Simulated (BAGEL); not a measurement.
# C3H10OSi (trimethylsilanol): a chain of runs

Wanted: the energy (HF/def2-SVP), then a single-point energy (NEVPT2(2,2)/def2-SVP) of C3H10OSi (trimethylsilanol). 

Program for the calculation: BAGEL 1.2.2.

1 further run of the same task is left out (set aside as unsound or not needed).

**1. The molecule**

The species is C3H10OSi (15 atoms), meant as a singlet with charge 0. As SMILES, `C[Si](C)(C)O`. The Si2–O5 distance was set to 4.647 Å, away from the relaxed value. At this shape a bond of the SMILES string is far longer than usual.

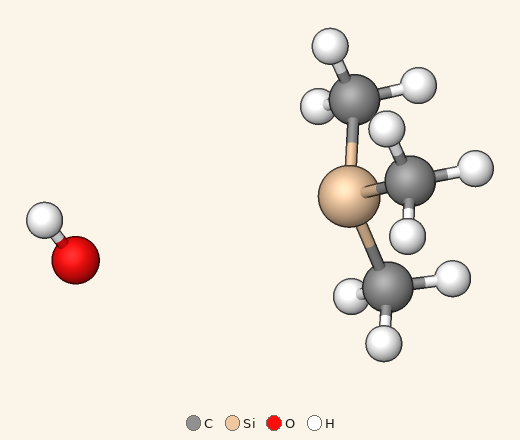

Viewed from a chosen angle; carbon grey, silicon light orange, oxygen red, hydrogen white.

**2. The energy at HF/def2-SVP (density fitting with svp-jkfit) (run 1)**

The input, input.json:

```json
{ "bagel" : [

{
  "title" : "molecule",
  "basis" : "svp",
  "df_basis" : "svp-jkfit",
  "angstrom" : "false",
  "geometry" : [
    { "atom" : "C", "xyz" : [ -4.77564594, -3.88081716,  3.56641397 ] },
    { "atom" : "Si", "xyz" : [ -1.28001166, -3.86224115,  3.04439603 ] },
    { "atom" : "C", "xyz" : [  0.36401227, -3.54227272,  6.15681275 ] },
    { "atom" : "C", "xyz" : [ -0.24185282, -6.77330755,  1.36533657 ] },
    { "atom" : "O", "xyz" : [  0.97547663,  2.73649350, -2.29306927 ] },
    { "atom" : "H", "xyz" : [ -5.41076400, -2.15190673,  4.50509763 ] },
    { "atom" : "H", "xyz" : [ -5.33800954, -5.47361062,  4.75784850 ] },
    { "atom" : "H", "xyz" : [ -5.79014541, -4.03834473,  1.77415992 ] },
    { "atom" : "H", "xyz" : [ -0.19404275, -1.80793878,  7.13368777 ] },
    { "atom" : "H", "xyz" : [  2.41411946, -3.49865784,  5.90920194 ] },
    { "atom" : "H", "xyz" : [ -0.09275343, -5.12765846,  7.40206668 ] },
    { "atom" : "H", "xyz" : [ -0.68440778, -8.46444236,  2.46634771 ] },
    { "atom" : "H", "xyz" : [  1.79600894, -6.74156016,  1.03340618 ] },
    { "atom" : "H", "xyz" : [ -1.18127347, -6.93865859, -0.46611040 ] },
    { "atom" : "H", "xyz" : [  0.58985911,  4.41842534, -1.74971632 ] }
  ]
},
{ "title" : "hf" },
{ "title" : "print", "file" : "orbitals.molden", "orbitals" : "true" }

]}
```

Command:

```sh
BAGEL_NUM_THREADS=1 BAGEL input.json > input.out
```

The log of the run:

```text
* using 1 threads per process

  ===============================================================
  ===============================================================

  *** Geometry ***

  { "atom" : "C", "xyz" : [     -4.775646,     -3.880817,      3.566414 ] },
  { "atom" : "Si", "xyz" : [     -1.280012,     -3.862241,      3.044396 ] },
  { "atom" : "C", "xyz" : [      0.364012,     -3.542273,      6.156813 ] },
  { "atom" : "C", "xyz" : [     -0.241853,     -6.773308,      1.365337 ] },
  { "atom" : "O", "xyz" : [      0.975477,      2.736493,     -2.293069 ] },
  { "atom" : "H", "xyz" : [     -5.410764,     -2.151907,      4.505098 ] },
  { "atom" : "H", "xyz" : [     -5.338010,     -5.473611,      4.757848 ] },
  { "atom" : "H", "xyz" : [     -5.790145,     -4.038345,      1.774160 ] },
  { "atom" : "H", "xyz" : [     -0.194043,     -1.807939,      7.133688 ] },
  { "atom" : "H", "xyz" : [      2.414119,     -3.498658,      5.909202 ] },
  { "atom" : "H", "xyz" : [     -0.092753,     -5.127658,      7.402067 ] },
  { "atom" : "H", "xyz" : [     -0.684408,     -8.464442,      2.466348 ] },
  { "atom" : "H", "xyz" : [      1.796009,     -6.741560,      1.033406 ] },
  { "atom" : "H", "xyz" : [     -1.181273,     -6.938659,     -0.466110 ] },
  { "atom" : "H", "xyz" : [      0.589859,      4.418425,     -1.749716 ] },

  Number of auxiliary basis functions:      610

  Since a DF basis is specified, we compute 2- and 3-index integrals:
    o Being stored without compression. Storage requirement is 0.075 GB

  Number of basis functions:      124
  Number of electrons      :       50

    * METHOD: MOLECULE                             0.47

  *** RHF ***

  === Nuclear Repulsion ===
   207.1177728337

      * DIIS with orbital gradients will be used.

  === RHF iteration (svp) ===
      0       -482.31223953          0.01769688           0.19
      1       -481.57655780          0.02416870           0.20
      2       -482.63281048          0.00840943           0.19
      3       -482.69429704          0.00428391           0.19
      4       -482.71955388          0.00143805           0.19
      5       -482.73109317          0.00067551           0.19
      6       -482.73691342          0.00112749           0.20
      7       -482.73874021          0.00100425           0.19
      8       -482.74037994          0.00047428           0.19
      9       -482.74096526          0.00003352           0.19
     10       -482.74097055          0.00002093           0.19
     11       -482.74097136          0.00000639           0.19
     12       -482.74097153          0.00000169           0.19
     13       -482.74097155          0.00000073           0.21
     14       -482.74097155          0.00000030           0.19
     15       -482.74097155          0.00000014           0.19
     16       -482.74097155          0.00000006           0.19
     17       -482.74097155          0.00000004           0.19
     18       -482.74097155          0.00000001           0.19
     19       -482.74097155          0.00000001           0.20
    * SCF iteration converged.

    * Permanent dipole moment:
           (    1.441609,     3.442703,    -3.309649) a.u.

    * METHOD: HF                                   4.24

    * METHOD: PRINT                                0.03

  ===============================================================
```

It took 5.1 s on 1 thread of Arm Neoverse V2, shared host; peak memory 0.22 GiB.

**3. A single-point energy at NEVPT2(2,2)/def2-SVP (density fitting with svp-jkfit) (run 2)**

The input, calc.json:

```json
{ "bagel" : [

{
  "title" : "molecule",
  "basis" : "svp",
  "df_basis" : "svp-jkfit",
  "angstrom" : "false",
  "geometry" : [
    { "atom" : "C", "xyz" : [    -4.77564594,    -3.88081716,     3.56641397 ] },
    { "atom" : "Si", "xyz" : [    -1.28001166,    -3.86224115,     3.04439603 ] },
    { "atom" : "C", "xyz" : [     0.36401227,    -3.54227272,     6.15681275 ] },
    { "atom" : "C", "xyz" : [    -0.24185282,    -6.77330755,     1.36533657 ] },
    { "atom" : "O", "xyz" : [     0.97547663,     2.73649350,    -2.29306927 ] },
    { "atom" : "H", "xyz" : [    -5.41076400,    -2.15190673,     4.50509763 ] },
    { "atom" : "H", "xyz" : [    -5.33800954,    -5.47361062,     4.75784850 ] },
    { "atom" : "H", "xyz" : [    -5.79014541,    -4.03834473,     1.77415992 ] },
    { "atom" : "H", "xyz" : [    -0.19404275,    -1.80793878,     7.13368777 ] },
    { "atom" : "H", "xyz" : [     2.41411946,    -3.49865784,     5.90920194 ] },
    { "atom" : "H", "xyz" : [    -0.09275343,    -5.12765846,     7.40206668 ] },
    { "atom" : "H", "xyz" : [    -0.68440778,    -8.46444236,     2.46634771 ] },
    { "atom" : "H", "xyz" : [     1.79600894,    -6.74156016,     1.03340618 ] },
    { "atom" : "H", "xyz" : [    -1.18127347,    -6.93865859,    -0.46611040 ] },
    { "atom" : "H", "xyz" : [     0.58985911,     4.41842534,    -1.74971632 ] }
  ]
},

{
  "title" : "hf"
},

{
  "title" : "nevpt2",
  "nstate" : 1,
  "nact" : 2,
  "nclosed" : 24,
  "active" : [25, 26],
  "maxiter" : 200,
  "natocc" : "true",
  "ncore" : 9
},

{
  "title" : "print",
  "file" : "orbitals.molden",
  "orbitals" : "true"
}

]}
```

Command:

```sh
BAGEL_NUM_THREADS=1 BAGEL calc.json > calc.out
```

The log of the run:

```text
* using 1 threads per process

  ===============================================================
  ===============================================================

  *** Geometry ***

  { "atom" : "C", "xyz" : [     -4.775646,     -3.880817,      3.566414 ] },
  { "atom" : "Si", "xyz" : [     -1.280012,     -3.862241,      3.044396 ] },
  { "atom" : "C", "xyz" : [      0.364012,     -3.542273,      6.156813 ] },
[... 11 lines of this table left out ...]
  { "atom" : "H", "xyz" : [      0.589859,      4.418425,     -1.749716 ] },

  Number of auxiliary basis functions:      610

  Since a DF basis is specified, we compute 2- and 3-index integrals:
    o Being stored without compression. Storage requirement is 0.075 GB

  Number of basis functions:      124
  Number of electrons      :       50

    * METHOD: MOLECULE                             0.46

  *** RHF ***

[... 11 lines left out ...]
    * SCF iteration converged.
[... 1 line left out ...]
    * Permanent dipole moment:
[... 22 lines left out ...]
      0  0      -482.85427458     1.55e-02      0.05

      1  0      -482.90628454     6.32e-04      1.20
[... 13 lines of this table left out ...]
      8  0      -482.90649588     5.58e-09      0.88

    * Second-order optimization converged. *

     guess   0:   closed 1.                   open ..

  === FCI iteration ===

      0  0      -482.68295750     1.28e-01      0.00
      1  0      -482.88243754     4.60e-02      0.00
      2  0 *    -482.90649588     3.40e-16      0.00

     * ci vector, state   0, <S^2> = 0.0000
       2.     0.7291356636
       .2    -0.6843691870

  === DF-NEVPT2 calculation ===

    * 3-index integral transformation done
    * assembly done

      NEVPT2 correlation energy:   -0.6742870936      0.62

          (+0)     -0.5927187866
          (+0)'    -0.0103881967
          (+1)     -0.0161159795
          (+1)'    -0.0000000000
          (+2)     -0.0000068372
          (-1)     -0.0550412297
          (-1)'     0.0000000000
          (-2)     -0.0000160638

      NEVPT2 total energy:       -483.5807829744

    * METHOD: NEVPT2                              10.76

    * METHOD: PRINT                                0.02

  ===============================================================
```

Wall time 16 s (1 thread of Arm Neoverse V2, shared host); peak memory 0.22 GiB.

**4. Summary of results**

| quantity | value |
| --- | --- |
| run 1, HF/def2-SVP: total energy | -482.74097 Eh |
| run 1, HF/def2-SVP: dipole moment | 12.68 D |
| run 1, HF/def2-SVP: HOMO energy | -5.84 eV |
| run 1, HF/def2-SVP: LUMO energy | -1.76 eV |
| run 1, HF/def2-SVP: HOMO–LUMO gap | 4.08 eV |
| run 2, NEVPT2(2,2)/def2-SVP: total energy | -483.58078 Eh |

**Reading.** One bond (run 1, HF/def2-SVP) is far stretched, which a spin-restricted single reference describes badly; a broken-symmetry solution may lie lower.
